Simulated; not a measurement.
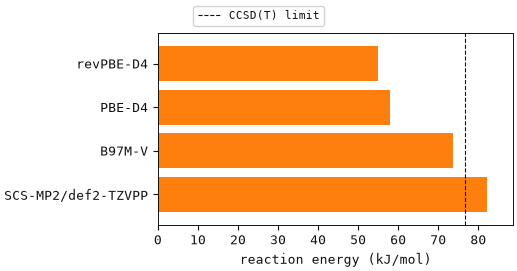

Electronic reaction energy of Si₂H₄OF₂ (F[SiH](F)O[SiH3]) + SiH₃SCl (S[SiH2]Cl) → Si₂H₃SClF₂ (F[SiH](F)S[SiH2]Cl) + SiH₄O (O[SiH3]) (SMILES in brackets) at several levels (functionals in def2-TZVPP unless a basis is named), isolated molecules at PBE0-D4 triple-zeta geometries, minima by their frequencies, no zero-point or thermal terms. The line is frozen-core CCSD(T) at the basis limit (MP2 extrapolated from triple and quadruple zeta, plus CCSD(T) less MP2 in a smaller set). The distance of SCS-MP2/def2-TZVPP to the limit includes basis error.

### What range do the values span, the line included?

From 55.1 kJ/mol (revPBE-D4) to 82.2 kJ/mol (SCS-MP2/def2-TZVPP).

### Which level comes closest to the line (CCSD(T) limit), and which misses most?

Closest B97M-V (73.6 kJ/mol), against 76.6 kJ/mol; farthest revPBE-D4 (55.1 kJ/mol).

Note: one conformer of each flexible molecule.
